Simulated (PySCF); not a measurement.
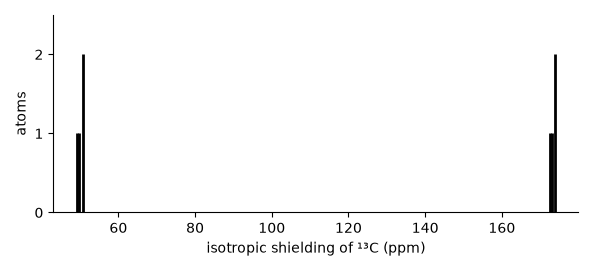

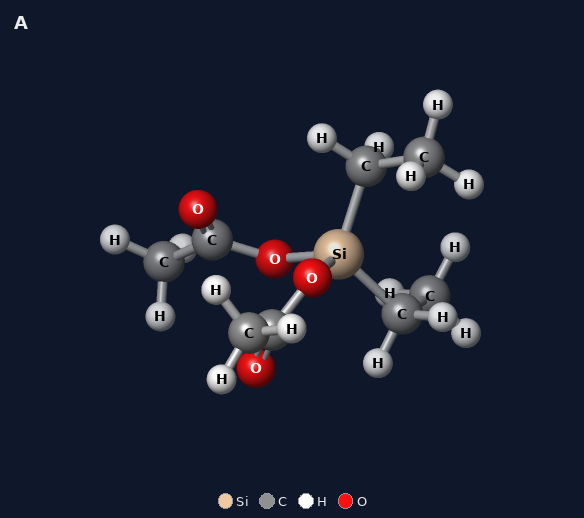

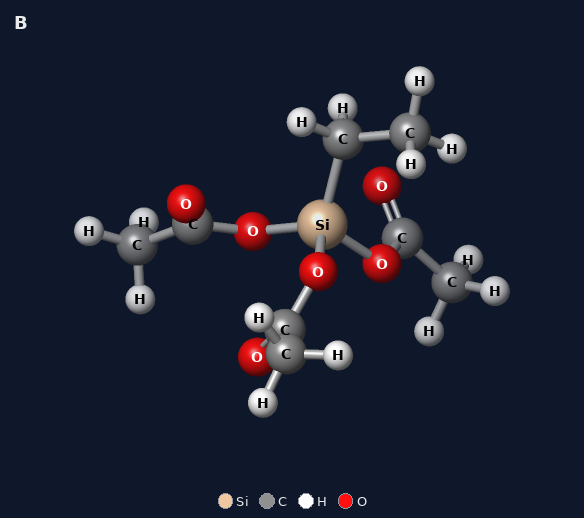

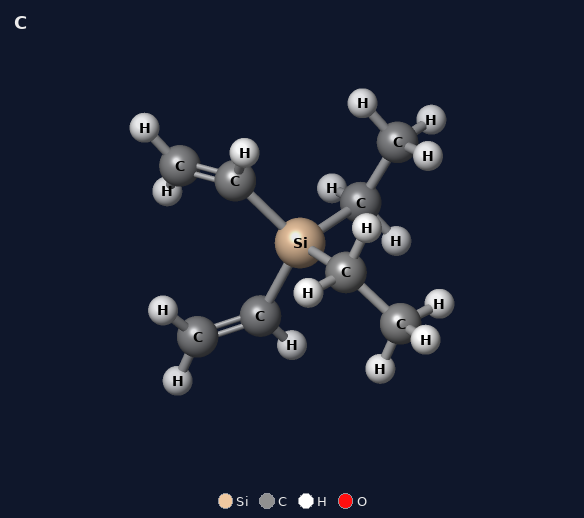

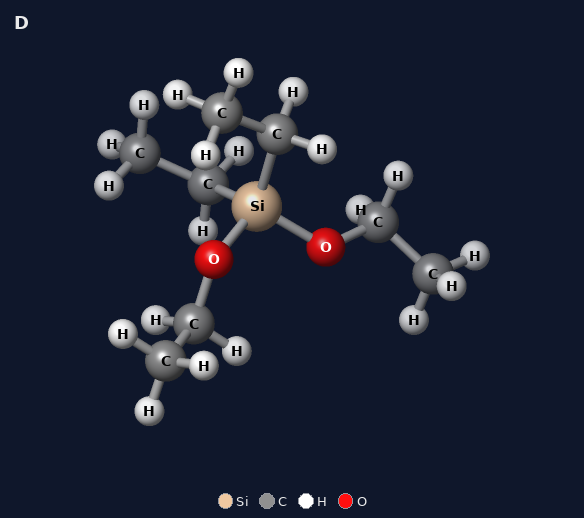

The sticks are computed shieldings of one of the molecules, for one fixed geometry (PBE0-D3(BJ)/def2-SVP) with near-equal lines merged to their mean. Low shielding means a high chemical shift. Method: GIAO KT2/pcSseg-1 NMR shielding, non-relativistic, gas phase (PySCF 2.14.0).

**Which molecule gives this pattern?**

C, `C=C[Si](C=C)(CC)CC`. Its 8 C atoms give lines at 49.2, 49.9, 50.7 (2 atoms), 172.6, 173.1, 173.7 (2 atoms) ppm.

Run times: 4 timed runs behind this (KT2/pcSseg-1 NMR shielding; inputs of 25 to 31 atoms) took 29 s to 1.9 min of wall time each, on 2 threads of various AMD EPYC and Intel Xeon processors. The hosts were shared, so the times are rough.
